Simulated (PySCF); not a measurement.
## Run report: C3H11PSi2, NMR shielding calculation

- system: C3H11PSi2
- method: GIAO PBE0/pcSseg-1 NMR shielding, non-relativistic, gas phase (PySCF 2.14.0)

The geometry comes from this level: GFN2-xTB. Figures and captions count atoms from 1; the log counts them from 0 in places.

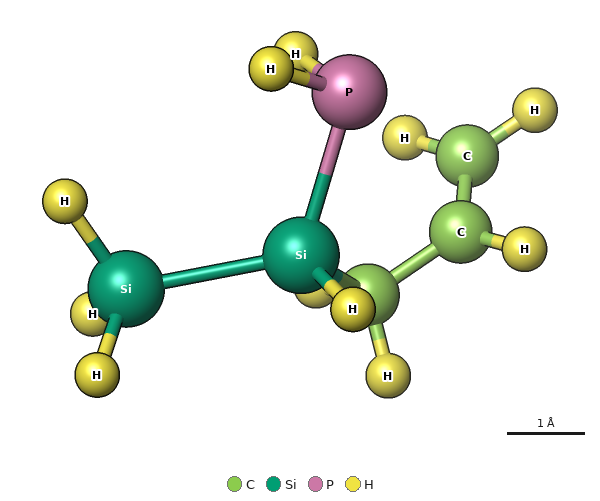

*The input geometry (ball-and-stick view, seen at a tilt).*

Bond lengths as drawn: C–C 1.32 to 1.48 Å, C–H 1.08 to 1.09 Å, C–Si 1.93 Å, H–P 1.38 Å, H–Si 1.46 to 1.48 Å, P–Si 2.25 Å and Si–Si 2.33 Å.

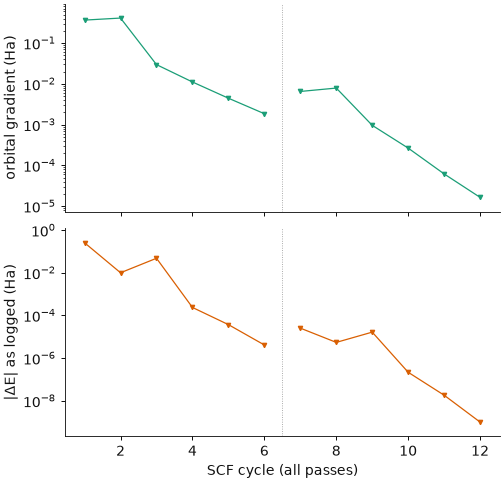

*Convergence of the self-consistent field: orbital gradient and size of the energy change against the SCF cycle. The dotted line marks the change from a coarse to the final integration grid.*

The first 6 cycles use a coarse grid, the final grid takes over at cycle 7, and the field converges after 12 cycles in all.

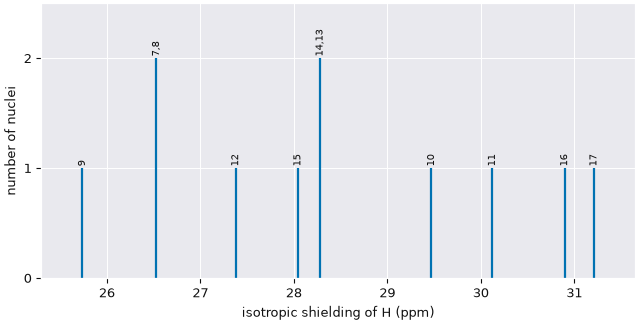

*Isotropic shieldings of the hydrogen nuclei in this fixed geometry, labelled by atom number; shielding grows to the right, so chemical shift grows to the left.*

The least shielded is H9 (25.7 ppm), the most shielded H17 (31.2 ppm).

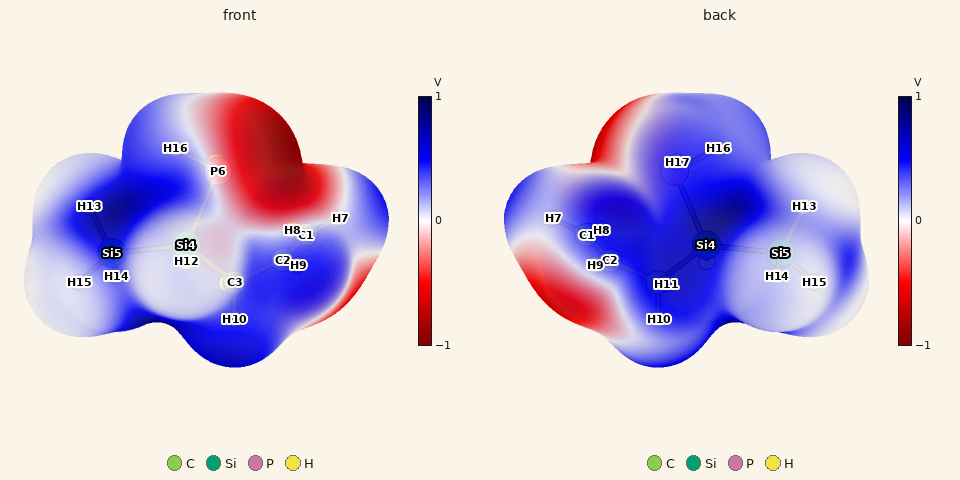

*The molecular electrostatic potential painted on the density surface at 0.001 e/bohr³, seen at a tilt and from behind; red is negative and blue positive.*

Its dipole moment is 0.96 D.

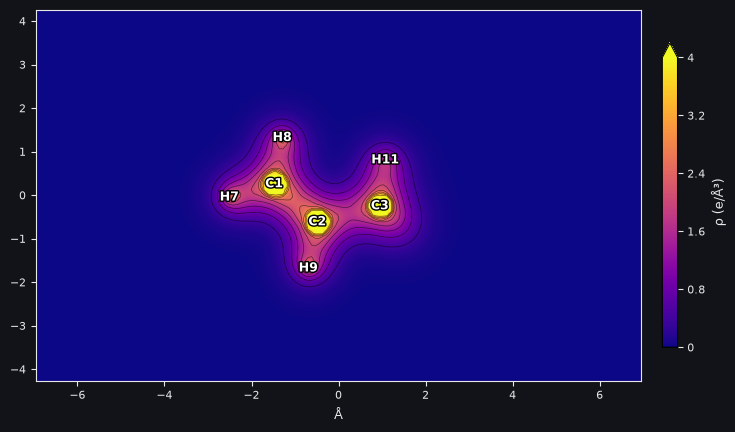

*Total electron density on the plane of atoms C1, C2 and H9.*

The section cuts through C and H sites. C–H (1.08 Å): ρ is about 2 e/Å³ halfway. C–C (1.48 Å): ρ at the midpoint is about 1.7 e/Å³.

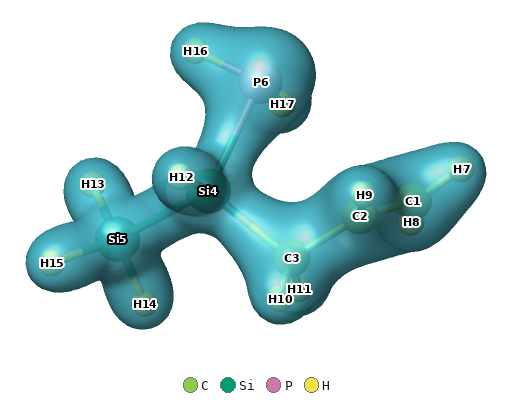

*Isosurface of the electron density at 0.4 e/Å³ (cyan), seen at a tilt.*

At this value the surface is in one piece. On the grid the lowest density along these lines, outside the cores, is 2.3 e/Å³ (C–C, 1.32 Å), 0.73 e/Å³ (C–Si, 1.93 Å), 0.64 e/Å³ (Si–P, 2.25 Å) and 0.64 e/Å³ (Si–Si, 2.33 Å).

These pictures come from the run below.

**Input file**
```
{"job": {"kind": "nmr", "xc": "PBE0", "basis": "pcSseg-1"}, "charge": 0, "multiplicity": 1}
C      2.620281    -0.039278    -0.883576
C      2.039810    -0.046173     0.305015
C      0.820255    -0.824815     0.634912
Si    -0.704522     0.355726     0.723624
Si    -2.671987    -0.789222     0.210739
P     -0.137086     2.088009    -0.593228
H      3.485264     0.564922    -1.094673
H      2.258597    -0.654678    -1.692504
H      2.426660     0.575337     1.102246
H      0.936053    -1.325276     1.595778
H      0.653694    -1.592921    -0.121889
H     -0.713282     0.957967     2.074522
H     -3.490678    -0.066464    -0.767060
H     -2.408161    -2.114103    -0.360384
H     -3.509864    -0.991683     1.393042
H     -1.433262     2.543767    -0.761322
H     -0.178773     1.370914    -1.775150
```

The first line tells a small driver script what to run in PySCF; the rest is the geometry in Å.

Launch command:
```bash
OMP_NUM_THREADS=1 python <driver script> task.json out
```

**What the program printed**
```
coarse grid: 14952 points
cycle   1  E = -1040.5980655000  dE =  2.544e-01  |g| = 3.666e-01  |ddm| = 3.610e+00
cycle   2  E = -1040.5880482732  dE =  1.002e-02  |g| = 4.112e-01  |ddm| = 8.041e-01
cycle   3  E = -1040.6358691215  dE = -4.782e-02  |g| = 2.967e-02  |ddm| = 4.803e-01
cycle   4  E = -1040.6361059339  dE = -2.368e-04  |g| = 1.113e-02  |ddm| = 5.647e-02
cycle   5  E = -1040.6361430737  dE = -3.714e-05  |g| = 4.452e-03  |ddm| = 2.020e-02
cycle   6  E = -1040.6361472000  dE = -4.126e-06  |g| = 1.855e-03  |ddm| = 4.910e-03
final grid: 128496 points
cycle   7  E = -1040.6713074414  dE = -2.541e-05  |g| = 6.517e-03  |ddm| = 2.538e-02
cycle   8  E = -1040.6713019912  dE =  5.450e-06  |g| = 7.894e-03  |ddm| = 1.317e-02
cycle   9  E = -1040.6713184863  dE = -1.650e-05  |g| = 9.620e-04  |ddm| = 7.426e-03
cycle  10  E = -1040.6713187030  dE = -2.166e-07  |g| = 2.660e-04  |ddm| = 9.999e-04
cycle  11  E = -1040.6713187212  dE = -1.822e-08  |g| = 6.190e-05  |ddm| = 3.200e-04
cycle  12  E = -1040.6713187222  dE = -1.000e-09  |g| = 1.646e-05  |ddm| = 8.233e-05
converged SCF energy = -1040.6713187222

GIAO shielding tensors (ppm)
atom      isotropic    diamagn.    paramagn.     s11        s22        s33       span
  0 C       66.333     254.356    -188.023    -44.222     86.110    157.110    201.332
  1 C       42.724     258.561    -215.837    -79.618     43.071    164.718    244.337
  2 C      164.061     253.226     -89.165    145.797    156.598    189.789     43.992
  3 Si     406.942     881.849    -474.908    372.751    412.476    435.597     62.847
  4 Si     455.948     880.510    -424.563    428.690    455.824    483.329     54.639
  5 P      607.737     968.497    -360.761    554.787    578.616    689.807    135.021
  6 H       26.505      28.965      -2.460     23.055     25.875     30.584      7.529
  7 H       26.555      32.351      -5.796     22.390     26.009     31.265      8.875
  8 H       25.738      31.487      -5.749     22.899     25.772     28.542      5.643
  9 H       29.472      31.257      -1.785     25.183     27.584     35.650     10.467
 10 H       30.124      33.706      -3.582     25.795     29.566     35.010      9.215
 11 H       27.377      30.392      -3.015     24.385     24.784     32.963      8.578
 12 H       28.298      29.450      -1.152     24.480     26.912     33.501      9.020
 13 H       28.263      29.630      -1.368     24.623     26.713     33.452      8.828
 14 H       28.043      28.970      -0.927     24.495     25.521     34.112      9.617
 15 H       30.897      31.192      -0.296     25.733     27.393     39.564     13.831
 16 H       31.210      32.364      -1.154     26.332     28.845     38.452     12.119
```

**Summary**

- outcome: converged
- total energy: −1040.671319 hartree
- HOMO: −7.08 eV
- LUMO: −0.39 eV
- dipole moment: 0.96 D
- isotropic shielding, C: 42.7 to 164.1 ppm
- isotropic shielding, Si: 406.9 to 455.9 ppm
- isotropic shielding, P: 607.7 ppm
- isotropic shielding, H: 25.7 to 31.2 ppm
- hardware: 1 CPU thread, shared host
- wall time: 29 s
- peak memory: 0.84 GiB

Hardware used: one thread of AMD EPYC 7B13. The machine was shared with other jobs.
